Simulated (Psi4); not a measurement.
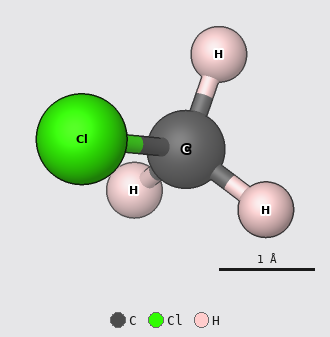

The input geometry (ball-and-stick view, seen at a tilt). Bond lengths as drawn: C–Cl 1.77 Å and C–H 1.09 Å.

## CH3Cl (charge +1): single-point calculation

The run: single-point calculation of CH3Cl, charge +1, multiplicity 2. Method and program: B3LYP/4ZaPa-NR, UKS (Psi4 1.11).

The geometry is that of the parent species in another charge or spin state. The geometry comes from this level: PBE0-D4/def2-TZVP.

### Input file (ch3cl.dat)
```
memory 1600 MB

molecule mol {
  1 2
  C     -0.22846789     0.01889726     0.09694295
  Cl     2.77676357    -0.54953236    -1.27084082
  H     -0.53819400    -1.35191007     1.59625166
  H     -1.66295899    -0.18349241    -1.36079178
  H     -0.25284536     1.92695373     0.86001436
  units bohr
  symmetry c1
}

set {
  basis                4ZaPa-NR
  reference            uks
  puream               true
  scf_type             df
  dft_radial_points    99
  dft_spherical_points 590
  maxiter              150
}

e_tot, wfn = energy("b3lyp", return_wfn=True)
```

Launch command:
```bash
psi4 ch3cl.dat ch3cl.out -n 1
```

### What the program printed
```
Psi4 1.11 release

   => Loading Basis Set <=

    Name: 4ZAPA-NR
    Role: ORBITAL
    Keyword: BASIS

         ---------------------------------------------------------
                                   SCF
                              UKS Reference
                        1 Threads,   1525 MiB Core
         ---------------------------------------------------------

  ==> Geometry <==

    Molecular point group: c1
    Full point group: C1

    Geometry (in Bohr), charge = 1, multiplicity = 2:

       Center              X                  Y                   Z               Mass
    ------------   -----------------  -----------------  -----------------  -----------------
         C           -2.066458330706     0.390857012544     0.940522065626    12.000000000000
         CL           0.938773129294    -0.177572607456    -0.427261704374    34.968852682000
         H           -2.376184440706    -0.979950317456     2.439830775626     1.007825032230
         H           -3.500949430706     0.188467342544    -0.517212664374     1.007825032230
         H           -2.090835800706     2.298913482544     1.703593475626     1.007825032230

  Running in c1 symmetry.

  Rotational constants: A =      5.25147  B =      0.44846  C =      0.44846 [cm^-1]
  Rotational constants: A = 157434.99159  B =  13444.50644  C =  13444.50446 [MHz]
  Nuclear repulsion =   51.538287124093053

  Charge       = 1
  Multiplicity = 2
  Electrons    = 25
  Nalpha       = 13
  Nbeta        = 12

  ==> Algorithm <==

  SCF Algorithm Type is DF.
  DIIS enabled.
  MOM disabled.
  Fractional occupation disabled.
  Guess Type is SAD.
  Energy threshold   = 1.00e-06
  Density threshold  = 1.00e-06
  Integral threshold = 1.00e-12

  ==> Primary Basis <==

  Basis Set: 4ZAPA-NR
    Blend: 4ZAPA-NR
    Number of shells: 83
    Number of basis functions: 271
    Number of Cartesian functions: 328
    Spherical Harmonics?: true
    Max angular momentum: 4

  ==> DFT Potential <==

   => LibXC <=

    Version 7.1.2

   => Composite Functional: B3LYP <=

    B3LYP Hyb-GGA Exchange-Correlation Functional

    Deriv               =              1
    GGA                 =           TRUE
    Meta                =          FALSE

    Exchange Hybrid     =           TRUE
    MP2 Hybrid          =          FALSE

   => Exchange Functionals <=

    0.0800   Slater exchange
    0.7200         Becke 88

   => Exact (HF) Exchange <=

    0.2000               HF

   => Correlation Functionals <=

    0.1900   Vosko, Wilk & Nusair (VWN5_RPA)
    0.8100   Lee, Yang & Parr

   => LibXC Density Thresholds  <==

    XC_HYB_GGA_XC_B3LYP:  1.00E-15

   => Molecular Quadrature <=

    Radial Scheme          =       TREUTLER
    Pruning Scheme         =           NONE
    Nuclear Scheme         =       TREUTLER

    Blocking Scheme        =         OCTREE
    BS radius alpha        =              1
    Pruning alpha          =              1
    Radial Points          =             99
    Spherical Points       =            590
    Total Points           =         282583
    Total Blocks           =           2086
    Max Points             =            256
    Max Functions          =            271
    Weights Tolerance      =       1.00E-15

   => Loading Basis Set <=

    Name: (4ZAPA-NR AUX)
    Role: JKFIT
    Keyword: DF_BASIS_SCF

  ==> Integral Setup <==

  DFHelper Memory: AOs need 0.454 GiB; user supplied 0.454 GiB.
  SCF_SUBTYPE=INCORE selected. In-core MEM_DF algorithm will be used.
  Using in-core AOs.

  ==> MemDFJK: Density-Fitted J/K Matrices <==

    J tasked:                   Yes
    K tasked:                   Yes
    wK tasked:                   No
    Memory [MiB]:               464
    Algorithm:                 Core
    Schwarz Cutoff:           1E-12
    Mask sparsity (%):       0.1525
    Fitting Condition:        1E-10

   => Auxiliary Basis Set <=

  Basis Set: (4ZAPA-NR AUX)
    Blend: AUG-CC-PV5Z-JKFIT
    Number of shells: 158
    Number of basis functions: 782
    Number of Cartesian functions: 1161
    Spherical Harmonics?: true
    Max angular momentum: 6

  Cached 33.4% of DFT collocation blocks in 0.671 [GiB].

  Minimum eigenvalue in the overlap matrix is 1.4226881383E-05.
  Reciprocal condition number of the overlap matrix is 1.0287056854E-06.
    Using symmetric orthogonalization.

  ==> Pre-Iterations <==

  SCF Guess: Superposition of Atomic Densities via on-the-fly atomic UHF (no occupation information).

   -------------------------
    Irrep   Nso     Nmo
   -------------------------
     A        271     271
   -------------------------
    Total     271     271
   -------------------------

  ==> Iterations <==

                           Total Energy        Delta E     RMS |[F,P]|

   @DF-UKS iter SAD:  -499.80839285391443   -4.99808e+02   0.00000e+00
   @DF-UKS iter   1:  -499.53726215492452    2.71131e-01   2.50177e-03 DIIS/ADIIS
   @DF-UKS iter   2:  -499.04401469429649    4.93247e-01   3.82735e-03 DIIS/ADIIS
   @DF-UKS iter   3:  -499.74475731469261   -7.00743e-01   6.79422e-04 DIIS/ADIIS
   @DF-UKS iter   4:  -499.76024463694336   -1.54873e-02   1.53929e-04 DIIS/ADIIS
   @DF-UKS iter   5:  -499.76101179342169   -7.67156e-04   4.65147e-05 DIIS
   @DF-UKS iter   6:  -499.76108777093293   -7.59775e-05   1.41676e-05 DIIS
   @DF-UKS iter   7:  -499.76109600859047   -8.23766e-06   4.85245e-06 DIIS
   @DF-UKS iter   8:  -499.76109718250774   -1.17392e-06   1.12817e-06 DIIS
   @DF-UKS iter   9:  -499.76109725386090   -7.13532e-08   2.28211e-07 DIIS
  Energy and wave function converged.

  ==> Post-Iterations <==

   Electrons on quadrature grid:
      Nalpha   =   12.9999997812 ; deviation = -2.188e-07
      Nbeta    =   11.9999997967 ; deviation = -2.033e-07
      Ntotal   =   24.9999995779 ; deviation = -4.221e-07

   @Spin Contamination Metric:   3.664887087E-03
   @S^2 Expected:                7.500000000E-01
   @S^2 Observed:                7.536648871E-01
   @S   Expected:                5.000000000E-01
   @S   Observed:                5.000000000E-01

    Orbital Energies [Eh]
    ---------------------

    Alpha Occupied:

       1A   -101.916059     2A    -10.503586     3A     -9.834781
       4A     -7.604203     5A     -7.591838     6A     -7.583032
       7A     -1.204290     8A     -0.972482     9A     -0.754713
      10A     -0.733032    11A     -0.726831    12A     -0.658134
      13A     -0.620107

    Alpha Virtual:

      14A     -0.268264    15A     -0.187907    16A     -0.140656
      17A     -0.135131    18A     -0.121900    19A     -0.117249
      20A     -0.115438    21A     -0.094954    22A     -0.067516
      23A     -0.062816    24A     -0.062515    25A     -0.056084
      26A     -0.053052    27A     -0.045873    28A     -0.041391
      29A     -0.012330    30A     -0.011890    31A     -0.003101
      32A      0.004272    33A      0.005607    34A      0.008755
      35A      0.052666    36A      0.079683    37A      0.081062
      38A      0.100344    39A      0.108106    40A      0.119435
      41A      0.127616    42A      0.143319    43A      0.157654
      44A      0.175485    45A      0.179847    46A      0.186040
      47A      0.190006    48A      0.194985    49A      0.226747
      50A      0.231685    51A      0.241102    52A      0.242744
      53A      0.268906    54A      0.269686    55A      0.301287
      56A      0.313133    57A      0.320650    58A      0.339912
      59A      0.386391    60A      0.396463    61A      0.404044
      62A      0.407105    63A      0.420979    64A      0.421703
      65A      0.432505    66A      0.478618    67A      0.539206
      68A      0.541762    69A      0.542635    70A      0.567848
      71A      0.577395    72A      0.583176    73A      0.623484
      74A      0.634840    75A      0.637459    76A      0.669763
      77A      0.675887    78A      0.677916    79A      0.715486
      80A      0.744013    81A      0.746320    82A      0.748161
      83A      0.778711    84A      0.782114    85A      0.796571
      86A      0.799950    87A      0.826956    88A      0.912290
      89A      0.916916    90A      0.923317    91A      0.957196
      92A      0.961526    93A      0.976371    94A      0.981425
      95A      1.031446    96A      1.040415    97A      1.069972
      98A      1.072011    99A      1.080671   100A      1.129088
     101A      1.130706   102A      1.161009   103A      1.162487
     104A      1.169620   105A      1.263498   106A      1.300417
     107A      1.312325   108A      1.315122   109A      1.324312
     110A      1.329538   111A      1.354836   112A      1.450086
     113A      1.453137   114A      1.471187   115A      1.471529
     116A      1.504090   117A      1.581882   118A      1.585539
     119A      1.671676   120A      1.675018   121A      1.777696
     122A      1.832117   123A      1.846453   124A      2.049510
     125A      2.086689   126A      2.090783   127A      2.127109
     128A      2.135966   129A      2.144568   130A      2.199423
     131A      2.242747   132A      2.253697   133A      2.343795
     134A      2.352255   135A      2.416619   136A      2.442795
     137A      2.448375   138A      2.449237   139A      2.490286
     140A      2.528544   141A      2.536815   142A      2.639165
     143A      2.713393   144A      2.736815   145A      2.741686
     146A      2.787215   147A      2.812539   148A      2.839342
     149A      2.856175   150A      2.908546   151A      2.910787
     152A      2.984992   153A      2.989338   154A      3.015796
     155A      3.108864   156A      3.116493   157A      3.175841
     158A      3.229730   159A      3.235975   160A      3.281866
     161A      3.334956   162A      3.342442   163A      3.413043
     164A      3.431176   165A      3.436649   166A      3.476705
     167A      3.483109   168A      3.499147   169A      3.691409
     170A      3.714673   171A      3.715055   172A      3.769214
     173A      3.807480   174A      3.810167   175A      3.835812
     176A      3.852118   177A      3.861905   178A      3.878503
     179A      3.971747   180A      3.994258   181A      4.061259
     182A      4.071676   183A      4.180709   184A      4.182230
     185A      4.285303   186A      4.597087   187A      4.605897
     188A      4.619788   189A      5.173693   190A      5.174989
     191A      5.432670   192A      5.461467   193A      5.472739
     194A      5.527713   195A      5.532204   196A      5.639072
     197A      5.686719   198A      5.808872   199A      5.814924
     200A      5.857140   201A      5.881015   202A      5.928565
     203A      5.933476   204A      5.988633   205A      5.988670
     206A      6.065507   207A      6.066174   208A      6.073445
     209A      6.170239   210A      6.171081   211A      6.255536
     212A      6.530690   213A      6.553908   214A      6.561692
     215A      6.755179   216A      6.766905   217A      7.022854
     218A      7.048510   219A      7.055314   220A      7.157070
     221A      7.161106   222A      7.291471   223A      7.419412
     224A      7.419494   225A      7.795074   226A      7.796472
     227A      7.863480   228A      7.878027   229A      7.882218
     230A      7.934668   231A      8.027353   232A      8.097247
     233A      8.104617   234A      8.124998   235A      8.253326
     236A      8.259959   237A      8.326000   238A      8.353915
     239A      8.370572   240A      8.424169   241A      8.816142
     242A      8.839650   243A      8.841671   244A      9.048991
     245A      9.065427   246A      9.152729   247A      9.167279
     248A      9.170979   249A      9.259364   250A      9.274354
     251A      9.303295   252A      9.464923   253A      9.466048
     254A      9.709249   255A      9.776939   256A      9.803071
     257A     10.116622   258A     10.133687   259A     10.140227
     260A     10.225241   261A     10.237514   262A     10.555971
     263A     10.587793   264A     10.592142   265A     10.686875
     266A     11.510422   267A     12.066739   268A     12.555702
     269A     12.574312   270A     25.820726   271A     32.935150

    Beta Occupied:

       1A   -101.909249     2A    -10.502705     3A     -9.828536
       4A     -7.587904     5A     -7.582897     6A     -7.579270
       7A     -1.169139     8A     -0.954676     9A     -0.723103
      10A     -0.720203    11A     -0.713510    12A     -0.608643

    Beta Virtual:

      13A     -0.525742    14A     -0.257572    15A     -0.185920
      16A     -0.135124    17A     -0.133236    18A     -0.118862
      19A     -0.112293    20A     -0.111809    21A     -0.094057
      22A     -0.061799    23A     -0.060748    24A     -0.055346
      25A     -0.050622    26A     -0.050086    27A     -0.040346
      28A     -0.039312    29A     -0.004798    30A     -0.004583
      31A     -0.001524    32A      0.009264    33A      0.012086
      34A      0.012468    35A      0.053813    36A      0.081394
      37A      0.081663    38A      0.100778    39A      0.109103
      40A      0.128920    41A      0.129241    42A      0.146073
      43A      0.159031    44A      0.183814    45A      0.183889
      46A      0.191145    47A      0.191211    48A      0.195359
      49A      0.231510    50A      0.232236    51A      0.250478
      52A      0.251251    53A      0.280588    54A      0.282087
      55A      0.305587    56A      0.321475    57A      0.321847
      58A      0.343423    59A      0.392893    60A      0.403210
      61A      0.408553    62A      0.408650    63A      0.426065
      64A      0.431718    65A      0.433666    66A      0.480366
      67A      0.541954    68A      0.546451    69A      0.546518
      70A      0.569640    71A      0.582809    72A      0.584794
      73A      0.625138    74A      0.638407    75A      0.639842
      76A      0.677983    77A      0.678101    78A      0.688165
      79A      0.716737    80A      0.747903    81A      0.747933
      82A      0.748904    83A      0.782623    84A      0.783277
      85A      0.799614    86A      0.800673    87A      0.830079
      88A      0.920783    89A      0.923279    90A      0.924816
      91A      0.964452    92A      0.965675    93A      0.981835
      94A      0.983215    95A      1.034538    96A      1.041549
      97A      1.074216    98A      1.083050    99A      1.084225
     100A      1.136464   101A      1.137891   102A      1.166402
     103A      1.175820   104A      1.178395   105A      1.268997
     106A      1.312328   107A      1.315572   108A      1.329714
     109A      1.330047   110A      1.332046   111A      1.359589
     112A      1.475122   113A      1.477688   114A      1.477845
     115A      1.480398   116A      1.515062   117A      1.590977
     118A      1.592217   119A      1.684382   120A      1.685394
     121A      1.786883   122A      1.849065   123A      1.849745
     124A      2.050619   125A      2.093778   126A      2.094034
     127A      2.135049   128A      2.137917   129A      2.147406
     130A      2.203681   131A      2.252587   132A      2.255437
     133A      2.351339   134A      2.354161   135A      2.418764
     136A      2.448994   137A      2.452195   138A      2.455115
     139A      2.495633   140A      2.535965   141A      2.539704
     142A      2.647192   143A      2.719281   144A      2.746613
     145A      2.746772   146A      2.814558   147A      2.816657
     148A      2.845957   149A      2.860053   150A      2.915897
     151A      2.916974   152A      2.992769   153A      2.994467
     154A      3.022124   155A      3.117746   156A      3.121157
     157A      3.196338   158A      3.246821   159A      3.248490
     160A      3.289220   161A      3.346306   162A      3.349033
     163A      3.418929   164A      3.469804   165A      3.472053
     166A      3.505116   167A      3.508689   168A      3.512432
     169A      3.719227   170A      3.720420   171A      3.721160
     172A      3.778997   173A      3.831958   174A      3.832452
     175A      3.841128   176A      3.866786   177A      3.882977
     178A      3.885043   179A      4.014899   180A      4.031935
     181A      4.074383   182A      4.076768   183A      4.206615
     184A      4.207962   185A      4.297664   186A      4.611309
     187A      4.623083   188A      4.624687   189A      5.178395
     190A      5.179857   191A      5.438583   192A      5.470210
     193A      5.475445   194A      5.534870   195A      5.536018
     196A      5.645515   197A      5.690737   198A      5.816222
     199A      5.819367   200A      5.862828   201A      5.881858
     202A      5.935397   203A      5.936731   204A      5.992269
     205A      5.994252   206A      6.069917   207A      6.070757
     208A      6.077193   209A      6.173265   210A      6.173401
     211A      6.258753   212A      6.538601   213A      6.559773
     214A      6.562572   215A      6.759268   216A      6.769989
     217A      7.025545   218A      7.057673   219A      7.059538
     220A      7.164691   221A      7.164956   222A      7.298270
     223A      7.425829   224A      7.425870   225A      7.803797
     226A      7.803848   227A      7.875486   228A      7.882299
     229A      7.891358   230A      7.940991   231A      8.036728
     232A      8.107598   233A      8.111067   234A      8.134073
     235A      8.263006   236A      8.266504   237A      8.335294
     238A      8.366369   239A      8.373832   240A      8.431628
     241A      8.825375   242A      8.848886   243A      8.850395
     244A      9.062563   245A      9.070416   246A      9.167044
     247A      9.176473   248A      9.178617   249A      9.269821
     250A      9.304780   251A      9.308605   252A      9.485132
     253A      9.486988   254A      9.716498   255A      9.801536
     256A      9.807095   257A     10.128528   258A     10.144415
     259A     10.146681   260A     10.237217   261A     10.242419
     262A     10.565217   263A     10.598476   264A     10.600391
     265A     10.697057   266A     11.518537   267A     12.077037
     268A     12.571314   269A     12.579147   270A     25.822391
     271A     32.945694

    Final Occupation by Irrep:
              A
    DOCC [    12 ]
    SOCC [     1 ]
    NA   [    13 ]
    NB   [    12 ]

  @DF-UKS Final Energy:  -499.76109725386090

   => Energetics <=

    Nuclear Repulsion Energy =             51.5382871240930527
    One-Electron Energy =                -782.2325326443111635
    Two-Electron Energy =                 258.7098037736966489
    DFT Exchange-Correlation Energy =     -27.7766555073393810
    Empirical Dispersion Energy =           0.0000000000000000
    VV10 Nonlocal Energy =                  0.0000000000000000
    Total Energy =                       -499.7610972538608962

  UHF NO Occupations:
  HONO-2 :   11  A 1.9996230
  HONO-1 :   12  A 1.9989336
  HONO-0 :   13  A 1.0000000
  LUNO+0 :   14  A 0.0010664
  LUNO+1 :   15  A 0.0003770
  LUNO+2 :   16  A 0.0001918
  LUNO+3 :   17  A 0.0001236

Computation Completed

Properties will be evaluated at   0.000000,   0.000000,   0.000000 [a0]

Properties computed using the SCF density matrix

 Multipole Moments:

 ------------------------------------------------------------------------------------
     Multipole            Electronic (a.u.)      Nuclear  (a.u.)        Total (a.u.)
 ------------------------------------------------------------------------------------

 L = 1.  Multiply by 2.5417464519 to convert [e a0] to [Debye]
 Dipole X            :          3.6238572           -4.4075765           -0.7837192
 Dipole Y            :         -0.6500505            0.8338383            0.1837877
 Dipole Z            :         -1.6812632            2.0058950            0.3246318
 Magnitude           :                                                    0.8679744

 ------------------------------------------------------------------------------------

	total time  =         53 seconds =       0.88 minutes

    Psi4 run time: 0:00:53.32
```

### Results in brief

| quantity | value |
| --- | --- |
| outcome | converged |
| total energy | −499.761097 hartree |
| basis functions | 271 |
| ⟨S²⟩ | 0.754 |
| hardware | 1 thread of Intel Xeon (Sapphire Rapids), 16 GiB of memory available, shared host |
| wall time | 54 s |
| peak memory | 1.4 GiB |
